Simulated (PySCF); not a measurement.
NMR shielding calculation, with input and output: CH9OPSi2

CH9OPSi2, computed with GIAO WP04/cc-pVDZ NMR shielding, non-relativistic, gas phase (PySCF 2.14.0).

The geometry comes from this level: GFN2-xTB. Figures and captions count atoms from 1; the log counts them from 0 in places.

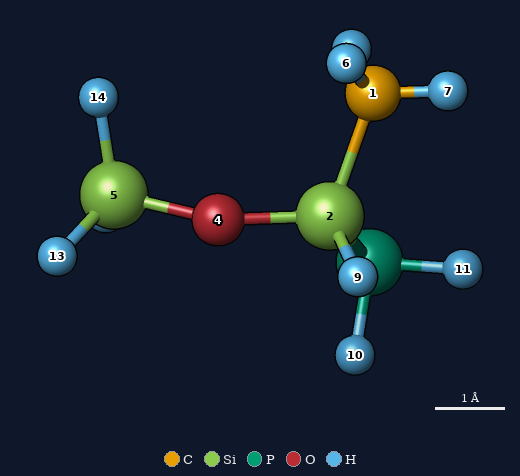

Fig. 1: The structure as given in the input (ball-and-stick view, seen at a tilt; atoms are numbered from 1 in the order of the input). Bond lengths as drawn: C–H 1.09 Å, C–Si 1.90 Å, H–P 1.38 Å, H–Si 1.46 to 1.47 Å, O–Si 1.62 Å and P–Si 2.25 Å.

Input:
```
{"job": {"kind": "nmr", "xc": "WP04", "basis": "cc-pVDZ", "pop": false}, "charge": 0, "multiplicity": 1}
C     -1.535171    -0.882139     0.761518
Si    -0.276460     0.508847     0.460503
P     -1.060612     1.808348    -1.196762
O      1.147584    -0.102624    -0.022624
Si     2.129115    -0.910541    -1.031603
H     -1.135086    -1.629278     1.439841
H     -2.452992    -0.495700     1.193977
H     -1.794779    -1.382333    -0.168352
H      0.096179     1.201073     1.698601
H     -0.207390     2.868865    -0.943208
H     -2.076192     2.363226    -0.437274
H      1.933127    -0.394124    -2.384768
H      3.459323    -0.627943    -0.501673
H      1.772677    -2.326149    -0.945102
```

The first line tells a small driver script what to run in PySCF; the rest is the geometry in Å.

Run on 1 CPU thread, shared host.

Command:
```bash
OMP_NUM_THREADS=1 python <driver script> task.json out
```

What the program printed:
```
coarse grid: 12624 points
cycle   1  E = -1051.6519984498  dE =  3.415e-01  |g| = 1.096e+00  |ddm| = 7.560e+00
cycle   2  E = -1050.9674915051  dE =  6.845e-01  |g| = 2.095e+00  |ddm| = 4.210e+00
cycle   3  E = -1051.8785005291  dE = -9.110e-01  |g| = 2.303e-01  |ddm| = 2.710e+00
cycle   4  E = -1051.8894535406  dE = -1.095e-02  |g| = 1.088e-01  |ddm| = 6.367e-01
cycle   5  E = -1051.8926054894  dE = -3.152e-03  |g| = 1.577e-02  |ddm| = 2.192e-01
cycle   6  E = -1051.8926885954  dE = -8.311e-05  |g| = 3.434e-03  |ddm| = 5.323e-02
cycle   7  E = -1051.8926924404  dE = -3.845e-06  |g| = 1.035e-03  |ddm| = 1.230e-02
final grid: 106544 points
cycle   8  E = -1051.9098963295  dE = -1.314e-05  |g| = 5.716e-03  |ddm| = 4.533e-02
cycle   9  E = -1051.9098889462  dE =  7.383e-06  |g| = 7.938e-03  |ddm| = 2.453e-02
cycle  10  E = -1051.9099047212  dE = -1.578e-05  |g| = 9.341e-04  |ddm| = 1.386e-02
cycle  11  E = -1051.9099049055  dE = -1.843e-07  |g| = 1.956e-04  |ddm| = 1.619e-03
cycle  12  E = -1051.9099049142  dE = -8.722e-09  |g| = 3.076e-05  |ddm| = 4.537e-04
cycle  13  E = -1051.9099049145  dE = -2.738e-10  |g| = 1.094e-05  |ddm| = 1.097e-04
```

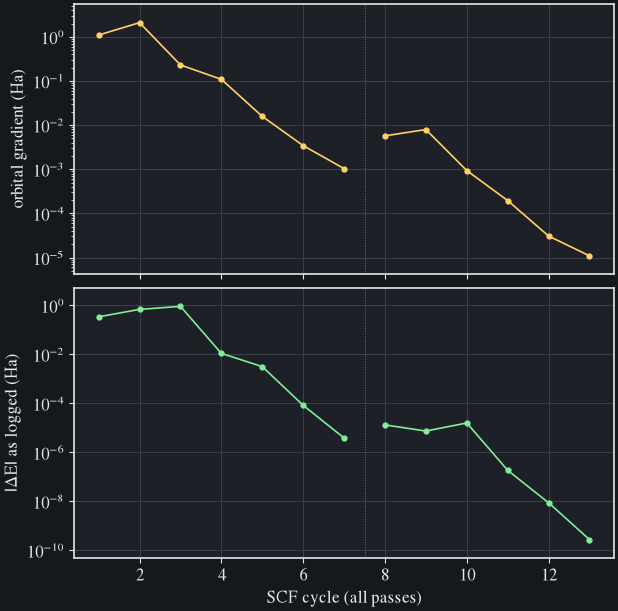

Fig. 2: Convergence of the self-consistent field: orbital gradient and size of the energy change against the SCF cycle. The dotted line marks the change from a coarse to the final integration grid. The first 7 cycles use a coarse grid, the final grid takes over at cycle 8, and the field converges after 13 cycles in all.

```
converged SCF energy = -1051.9099049145

GIAO shielding tensors (ppm)
atom      isotropic    diamagn.    paramagn.     s11        s22        s33       span
  0 C      186.009     246.612     -60.602    177.540    186.180    194.309     16.768
  1 Si     421.070     882.937    -461.866    382.824    425.273    455.114     72.290
  2 P      612.673     969.903    -357.230    558.818    618.351    660.850    102.032
  3 O      315.621     389.026     -73.405    253.871    340.848    352.143     98.272
  4 Si     460.967     881.335    -420.368    431.416    437.601    513.884     82.468
  5 H       31.482      30.835       0.648     27.814     28.922     37.711      9.897
  6 H       32.034      29.762       2.271     28.172     29.915     38.014      9.842
  7 H       31.575      31.860      -0.285     28.458     30.014     36.255      7.797
  8 H       26.838      32.241      -5.403     23.358     25.027     32.128      8.770
  9 H       31.297      31.558      -0.261     26.508     28.708     38.675     12.168
 10 H       31.782      31.216       0.567     26.778     29.389     39.180     12.402
 11 H       27.677      31.458      -3.781     23.634     26.992     32.406      8.772
 12 H       27.700      30.404      -2.704     23.855     25.824     33.422      9.567
 13 H       27.705      31.573      -3.868     23.835     26.454     32.827      8.992
```

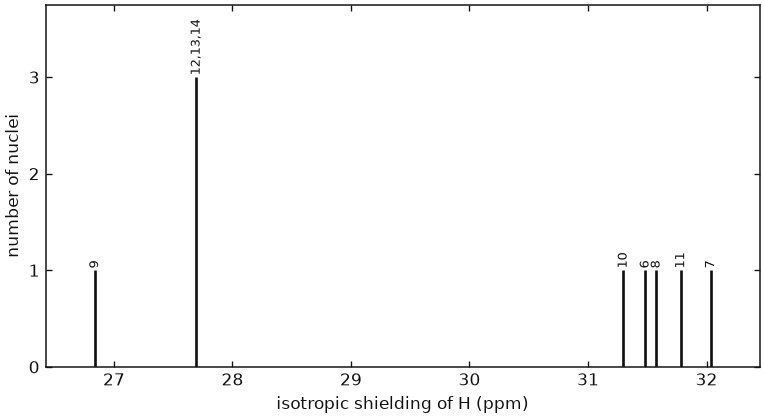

Fig. 3: Isotropic shieldings of the hydrogen nuclei in this fixed geometry, labelled by atom number; shielding grows to the right, so chemical shift grows to the left. The least shielded is H9 (26.8 ppm), the most shielded H7 (32.0 ppm).

Summary:

- outcome: converged
- total energy: −1051.909905 hartree
- HOMO: −8.28 eV
- LUMO: −1.30 eV
- dipole moment: 0.66 D
- isotropic shielding, C: 186.0 ppm
- isotropic shielding, Si: 421.1 to 461.0 ppm
- isotropic shielding, P: 612.7 ppm
- isotropic shielding, O: 315.6 ppm
- isotropic shielding, H: 26.8 to 32.0 ppm
- wall time: 10 s
- peak memory: 0.68 GiB

Notes:

Settings chosen away from the usual ones: WP04/cc-pVDZ.

Hardware: one thread of Arm Neoverse V2. The machine was shared with other jobs.
